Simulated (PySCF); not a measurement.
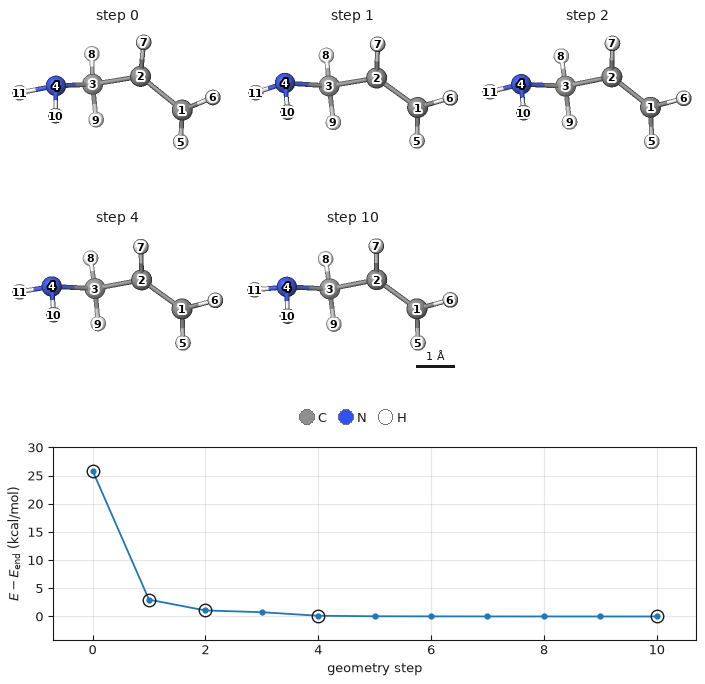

Frames of a relaxation of C₃H₇N, marked on the history of the run. A ball-and-stick model, seen at a tilt.

The start comes from MMFF94s. Its atoms were then displaced at random by about 0.03 Å.

Computed with PBE0-D3(BJ)/def2-SVP geometry optimisation, gas phase in PySCF 2.14.0, density-fitted response routines. 

Q: What happens along the run?

A: Over 10 geometry steps the energy falls by 25.9 kcal/mol. The atom that moves furthest after the best rigid fit is H11 (0.13 Å). By element the largest moves are H 0.13 Å, N 0.11 Å, C 0.11 Å. Among the contacts that change: C1–C2 1.440 → 1.333 Å, N4–H11 1.117 → 1.017 Å, C3–N4 1.352 → 1.450 Å, C1–H5 1.039 → 1.095 Å. Among the angles between lasting bonds that change: H5–C1–H6 127.9° → 117.0°, N4–C3–H8 117.3° → 107.6°, C3–N4–H10 118.0° → 110.2°. The run took 24 s on 1 thread of Arm Neoverse V1, with other jobs on the host. From step 0 to 1: N4 moves most (0.18 Å), energy −22.9 kcal/mol. From step 1 to 2: C1 moves most (0.06 Å), energy −1.92 kcal/mol. From step 2 to 4: H11 moves most (0.06 Å), energy −0.95 kcal/mol. From step 4 to 10: H atoms move most (0.06 Å), energy −0.13 kcal/mol.
